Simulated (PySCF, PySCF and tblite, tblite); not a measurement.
# 2‐bromophenol (C₆H₅BrO): conformers and averaged spectra, part 2 of 2

PySCF and tblite. Atoms count from 0. The steps go on from the part before.

## 6. Single-point energy, conformer 2: B3LYP/def2-SVP in chloroform

The job: settings as JSON, then the geometry in Å.

```
{"job": {"xc": "B3LYP", "basis": "def2-SVP", "solvent": "chloroform", "kind": "sp"}, "charge": 0, "multiplicity": 1}
O      2.431874    -0.332940    -0.081234
C      1.089519    -0.172536    -0.034946
C      0.204737    -1.234793     0.108105
C     -1.160321    -1.011577     0.149227
C     -1.661467     0.274329     0.048584
C     -0.793423     1.343681    -0.094154
C      0.568716     1.117424    -0.135176
Br     1.778392     2.569274    -0.330915
H      2.665389    -1.265089    -0.001678
H      0.597089    -2.239857     0.186949
H     -1.831824    -1.848978     0.260653
H     -2.725216     0.449214     0.080597
H     -1.167853     2.352334    -0.173740
```

The log of the run:

```text
coarse grid: 55952 points
cycle   1  E = -2880.4384550017  dE =  3.229e-01  |g| = 6.333e-01  |ddm| = 5.069e+00
cycle   2  E = -2880.3554624987  dE =  8.299e-02  |g| = 9.080e-01  |ddm| = 1.641e+00
cycle   3  E = -2880.5169655805  dE = -1.615e-01  |g| = 1.199e-01  |ddm| = 9.988e-01
cycle   4  E = -2880.5200821588  dE = -3.117e-03  |g| = 4.198e-02  |ddm| = 1.693e-01
cycle   5  E = -2880.5205183407  dE = -4.362e-04  |g| = 1.294e-02  |ddm| = 6.132e-02
cycle   6  E = -2880.5205547576  dE = -3.642e-05  |g| = 4.964e-03  |ddm| = 1.832e-02
cycle   7  E = -2880.5205609278  dE = -6.170e-06  |g| = 1.255e-03  |ddm| = 6.953e-03
final grid: 118392 points
cycle   8  E = -2880.5205665629  dE =  4.292e-07  |g| = 1.798e-03  |ddm| = 4.237e-03
cycle   9  E = -2880.5205650686  dE =  1.494e-06  |g| = 2.954e-03  |ddm| = 5.333e-03
cycle  10  E = -2880.5205673280  dE = -2.259e-06  |g| = 3.206e-04  |ddm| = 3.469e-03
cycle  11  E = -2880.5205673478  dE = -1.987e-08  |g| = 4.848e-05  |ddm| = 3.545e-04
cycle  12  E = -2880.5205673484  dE = -5.793e-10  |g| = 6.483e-06  |ddm| = 5.527e-05
converged SCF energy = -2880.5205673484
```

Wall time 9.2 s (1 thread of Arm Neoverse V1, shared host); peak memory 0.76 GiB.

This run: HOMO -6.31 eV, LUMO -0.50 eV; dipole 3.41 D.

## 7. Couplings, conformer 1: B3LYP/6-31G*+pcJ-1

The job: settings as JSON, then the geometry in Å.

```
{"job": {"xc": "B3LYP", "basis": {"default": "6-31G*", "H": "pcJ-1"}, "nuclei": ["H", "F", "P", "Si", "B"], "kind": "j"}, "charge": 0, "multiplicity": 1}
O      2.254951     0.985384     0.055233
C      1.004269     0.487229     0.022530
C     -0.070124     1.372670    -0.044101
C     -1.368071     0.903835    -0.080186
C     -1.626459    -0.457298    -0.049983
C     -0.575565    -1.353851     0.016757
C      0.721427    -0.878006     0.052032
Br     2.186482    -2.116716     0.143805
H      2.901509     0.263203     0.101611
H      0.149158     2.427890    -0.066403
H     -2.184682     1.607187    -0.132281
H     -2.640402    -0.823664    -0.078297
H     -0.756881    -2.417377     0.041555
```

The log of the run:

```text
coarse grid: 55952 points
cycle   1  E = -2880.6529353835  dE =  4.138e-01  |g| = 6.728e-01  |ddm| = 3.872e+00
cycle   2  E = -2880.5410695614  dE =  1.119e-01  |g| = 9.992e-01  |ddm| = 1.497e+00
cycle   3  E = -2880.7402814084  dE = -1.992e-01  |g| = 1.504e-01  |ddm| = 1.020e+00
cycle   4  E = -2880.7455039152  dE = -5.223e-03  |g| = 5.404e-02  |ddm| = 2.093e-01
cycle   5  E = -2880.7462196326  dE = -7.157e-04  |g| = 1.812e-02  |ddm| = 7.481e-02
cycle   6  E = -2880.7462964882  dE = -7.686e-05  |g| = 5.449e-03  |ddm| = 2.215e-02
cycle   7  E = -2880.7463044223  dE = -7.934e-06  |g| = 1.678e-03  |ddm| = 7.774e-03
final grid: 118392 points
cycle   8  E = -2880.7462871792  dE =  6.536e-07  |g| = 2.333e-03  |ddm| = 4.848e-03
cycle   9  E = -2880.7462850314  dE =  2.148e-06  |g| = 3.662e-03  |ddm| = 6.094e-03
cycle  10  E = -2880.7462884327  dE = -3.401e-06  |g| = 4.698e-04  |ddm| = 3.782e-03
cycle  11  E = -2880.7462884813  dE = -4.856e-08  |g| = 8.004e-05  |ddm| = 5.335e-04
cycle  12  E = -2880.7462884829  dE = -1.634e-09  |g| = 1.318e-05  |ddm| = 9.051e-05
cycle  13  E = -2880.7462884829  dE = -4.184e-11  |g| = 2.457e-06  |ddm| = 1.202e-05
converged SCF energy = -2880.7462884829

Indirect spin-spin couplings (Hz)
  i      j    bonds     total        FC       PSO       DSO        SD
  8 H    9 H    4     -0.560     0.072     1.781    -2.413         -
  8 H   11 H    6     -0.359     0.146     0.909    -1.413         -
  8 H   12 H    5     -0.805    -0.108     0.730    -1.428         -
  9 H   10 H    3      9.244     9.392     0.182    -0.330         -
  9 H   11 H    4      0.799     1.398     1.205    -1.803         -
  9 H   12 H    5     -0.343     0.249     1.191    -1.783         -
 10 H   11 H    3      8.308     8.469     0.237    -0.398         -
 10 H   12 H    4      0.695     1.220     1.209    -1.734         -
 11 H   12 H    3      9.524     9.493     0.185    -0.153         -
```

Run time: 23 s. Hardware: 1 thread of Arm Neoverse V1, shared host; peak memory 0.99 GiB.

In short: HOMO -6.27 eV, LUMO -0.36 eV; dipole 0.91 D.

## 8. Couplings, conformer 2: B3LYP/6-31G*+pcJ-1

The job: settings as JSON, then the geometry in Å.

```
{"job": {"xc": "B3LYP", "basis": {"default": "6-31G*", "H": "pcJ-1"}, "nuclei": ["H", "F", "P", "Si", "B"], "kind": "j"}, "charge": 0, "multiplicity": 1}
O      2.431874    -0.332940    -0.081234
C      1.089519    -0.172536    -0.034946
C      0.204737    -1.234793     0.108105
C     -1.160321    -1.011577     0.149227
C     -1.661467     0.274329     0.048584
C     -0.793423     1.343681    -0.094154
C      0.568716     1.117424    -0.135176
Br     1.778392     2.569274    -0.330915
H      2.665389    -1.265089    -0.001678
H      0.597089    -2.239857     0.186949
H     -1.831824    -1.848978     0.260653
H     -2.725216     0.449214     0.080597
H     -1.167853     2.352334    -0.173740
```

The log of the run:

```text
coarse grid: 55952 points
cycle   1  E = -2880.6493713603  dE =  4.210e-01  |g| = 6.619e-01  |ddm| = 3.885e+00
cycle   2  E = -2880.5660222408  dE =  8.335e-02  |g| = 9.320e-01  |ddm| = 1.415e+00
cycle   3  E = -2880.7362064135  dE = -1.702e-01  |g| = 1.367e-01  |ddm| = 8.799e-01
cycle   4  E = -2880.7402794844  dE = -4.073e-03  |g| = 4.563e-02  |ddm| = 1.709e-01
cycle   5  E = -2880.7407621179  dE = -4.826e-04  |g| = 1.757e-02  |ddm| = 6.821e-02
cycle   6  E = -2880.7408340414  dE = -7.192e-05  |g| = 6.199e-03  |ddm| = 2.347e-02
cycle   7  E = -2880.7408438737  dE = -9.832e-06  |g| = 1.595e-03  |ddm| = 8.213e-03
final grid: 118392 points
cycle   8  E = -2880.7408550829  dE =  8.211e-07  |g| = 2.393e-03  |ddm| = 4.778e-03
cycle   9  E = -2880.7408520000  dE =  3.083e-06  |g| = 4.123e-03  |ddm| = 6.919e-03
cycle  10  E = -2880.7408564854  dE = -4.485e-06  |g| = 5.277e-04  |ddm| = 4.465e-03
cycle  11  E = -2880.7408565461  dE = -6.067e-08  |g| = 7.791e-05  |ddm| = 6.126e-04
cycle  12  E = -2880.7408565476  dE = -1.509e-09  |g| = 1.250e-05  |ddm| = 8.319e-05
cycle  13  E = -2880.7408565476  dE = -2.183e-11  |g| = 2.775e-06  |ddm| = 1.196e-05
converged SCF energy = -2880.7408565476

Indirect spin-spin couplings (Hz)
  i      j    bonds     total        FC       PSO       DSO        SD
  8 H    9 H    4      0.674    -0.257    -1.580     2.511         -
  8 H   11 H    6     -0.316     0.134     0.917    -1.367         -
  9 H   10 H    3      8.917     9.047     0.128    -0.258         -
  9 H   11 H    4      0.544     1.141     1.192    -1.789         -
  9 H   12 H    5     -0.347     0.243     1.187    -1.777         -
 10 H   11 H    3      8.487     8.656     0.229    -0.398         -
 10 H   12 H    4      0.692     1.216     1.208    -1.733         -
 11 H   12 H    3      9.286     9.248     0.192    -0.154         -
```

It took 24 s on 1 thread of Arm Neoverse V1, shared host; peak memory 0.91 GiB.

Key values: HOMO -6.19 eV, LUMO -0.33 eV; dipole 2.99 D.

## 9. Boltzmann average: properties at mPW1PW91/pcSseg-1 in chloroform

The job: settings as JSON, then the geometry in Å.

```
{"job": {"study": "conf", "smiles": "Oc1ccccc1Br", "search": {"seed": 7869, "n_embed": 60, "ff_keep": 14, "window": 3.0, "nmax": 10, "temps": [180, 230, 298.15, 330, 400], "t_ref": 298.15, "order": 0.001}, "level": {"nmr": {"xc": "mPW1PW91", "basis": "pcSseg-1", "solvent": "chloroform"}, "sp": {"xc": "B3LYP", "basis": "def2-SVP", "solvent": "chloroform"}, "j": {"xc": "B3LYP", "basis": {"default": "6-31G*", "H": "pcJ-1"}, "nuclei": ["H", "F", "P", "Si", "B"]}}, "kind": "conf"}, "charge": 0, "multiplicity": 1}
O      2.254951     0.985384     0.055233
C      1.004269     0.487229     0.022530
C     -0.070124     1.372670    -0.044101
C     -1.368071     0.903835    -0.080186
C     -1.626459    -0.457298    -0.049983
C     -0.575565    -1.353851     0.016757
C      0.721427    -0.878006     0.052032
Br     2.186482    -2.116716     0.143805
H      2.901509     0.263203     0.101611
H      0.149158     2.427890    -0.066403
H     -2.184682     1.607187    -0.132281
H     -2.640402    -0.823664    -0.078297
H     -0.756881    -2.417377     0.041555
```

The log of the run:

```text
conformer  sym    E(xTB)   E(DFT)   G(298.15 K)  weight  dipole/D
    1     Cs      0.000    0.000    0.000   0.9440    0.836
    2     Cs      1.988    1.703    1.674   0.0560    3.405

mean shielding (ppm) by class
class atoms           180 K      230 K   298.15 K      330 K      400 K
  0 O  0            206.404    206.416     206.44    206.453    206.483
  1 C  1             25.727     25.719     25.704     25.695     25.677
  2 C  2             64.835     64.856     64.899     64.922     64.975
  3 C  3             50.124     50.137     50.163     50.177     50.209
  4 C  4             59.833     59.832      59.83     59.829     59.826
  5 C  5             47.258     47.239     47.201      47.18     47.132
  6 C  6             58.498     58.505     58.518     58.526     58.542
  7 Br 7           2213.153   2212.085   2209.886   2208.696   2205.995
  8 H  8             25.549     25.561     25.585     25.598     25.627
  9 H  9             24.316      24.32     24.328     24.332     24.342
 10 H  10            24.051     24.053     24.057     24.058     24.063
 11 H  11             24.48      24.48      24.48      24.48     24.481
 12 H  12            23.866     23.866     23.865     23.865     23.864
```

The search (ETKDG and KDG, MMFF94s, GFN2-xTB) embedded 60 structures, kept 2 distinct ones after the force field and 2 after xTB; 2 were carried on (window 3.0 kcal/mol at the search's own energies). Energies: B3LYP/def2-SVP in chloroform with D3(BJ).

Conformer by conformer (298 K):

```tsv
no.	group	mirror pair	ΔE xTB	ΔE DFT	ΔG	weight (%)	μ (D)	H8–O0–C1–C2 (°)	A, B, C (GHz)
1	Cs	no	0.00	0.00	0.00	94.4	0.84	180	2.92, 0.98, 0.74
2	Cs	no	1.99	1.70	1.67	5.6	3.40	0	2.93, 0.99, 0.74
```

Energies in kcal/mol. ΔG holds xTB vibrations and rotation, symmetry numbers and mirror pairs.

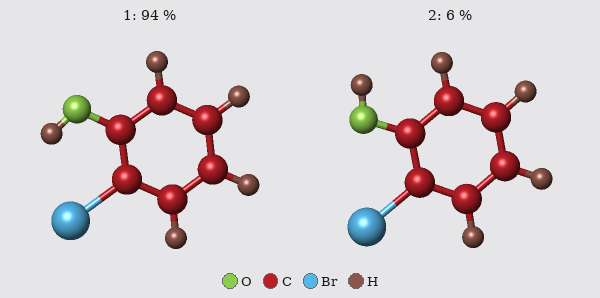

Conformers, most populated first.

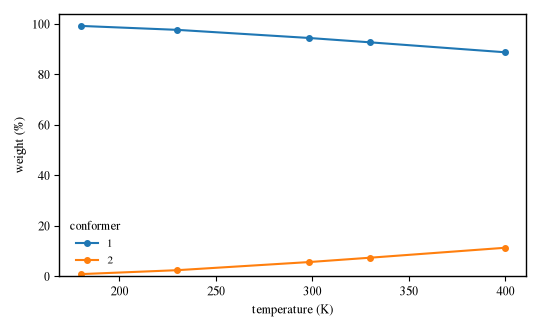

Weights against temperature.

How the weights hang on the way they are made:

```tsv
scheme	1	2	mean μ (D)
DFT free energy	94	6	0.98
DFT energy, symmetry counted	95	5	0.97
DFT energy alone	95	5	0.97
xTB energy, symmetry counted	97	3	0.92
xTB free energy	96	4	0.93
lowest conformer only	100	0	0.84
equal weights	50	50	2.12
conformers found from three starts alone	100	0	0.84
```

Shifts against references run at the same level (¹H TMS 31.75, ¹³C TMS 186.7 ppm of shielding), by class of atoms, at 298 K:

```tsv
atoms	environment	no. 1	no. 2	average
C1	aromatic carbon bearing oxygen	161.0	161.5	161.0
C5	aromatic CH	139.5	140.7	139.5
C3	aromatic CH	136.6	135.8	136.6
C6	aromatic carbon bearing bromine	128.2	127.8	128.2
C4	aromatic CH	126.9	127.0	126.9
C2	aromatic CH	121.9	120.6	121.8
H12	hydrogen on an aromatic CH	7.88	7.90	7.88
H10	hydrogen on an aromatic CH	7.70	7.59	7.69
H9	hydrogen on an aromatic CH	7.43	7.18	7.42
H11	hydrogen on an aromatic CH	7.27	7.26	7.27
H8	hydrogen on a phenol-type oxygen	6.20	5.46	6.16
O0	phenol-type oxygen	206.4 (σ)	207.2 (σ)	206.4 (σ)
Br7	bromine bonded to C	2214 (σ)	2145 (σ)	2210 (σ)
```

Couplings (Hz, B3LYP/6-31G*+pcJ-1; one pair named for each class), from conformers that hold 100 % of the weight:

```tsv
pair	bonds	no. 1	no. 2	average
H11–H12	3	9.5	9.3	9.5
H9–H10	3	9.2	8.9	9.2
H10–H11	3	8.3	8.5	8.3
H9–H11	4	0.8	0.5	0.8
H10–H12	4	0.7	0.7	0.7
```

Effective distances for nuclear Overhauser effects, ⟨r⁻⁶⟩^(−1/6) over all pairs of two classes (Å): H9···H10 2.47; H10···H11 2.47; H11···H12 2.47; H8···H9 3.22.

## 10. Summary of results

What follows sums up all 2 parts.

| quantity | value |
| --- | --- |
| conformers | 2; the first in weight is no. 1 (Cs), 94 % at 298 K |
| root-mean-square dipole | 1.14 D |
| averaged ¹³C shifts (mPW1PW91/pcSseg-1 in chloroform) | 161.0, 139.5, 136.6, 128.2, 126.9, 121.8 ppm |
| averaged ¹H shifts (mPW1PW91/pcSseg-1 in chloroform) | 7.88, 7.69, 7.42, 7.27, 6.16 ppm |

In words: At 298 K conformer 1 holds 94 % of the ensemble (99 % at 180 K, 89 % at 400 K). Among conformers over 5 %, H8 differs by 0.75 ppm, while the average moves by 0.08 ppm from 180 to 400 K. Protons on O, N, S or Se exchange and bind to solvent, so their values hold for the lone molecule only. Spin-orbit coupling is left out, which matters at and beside the heavy atoms.
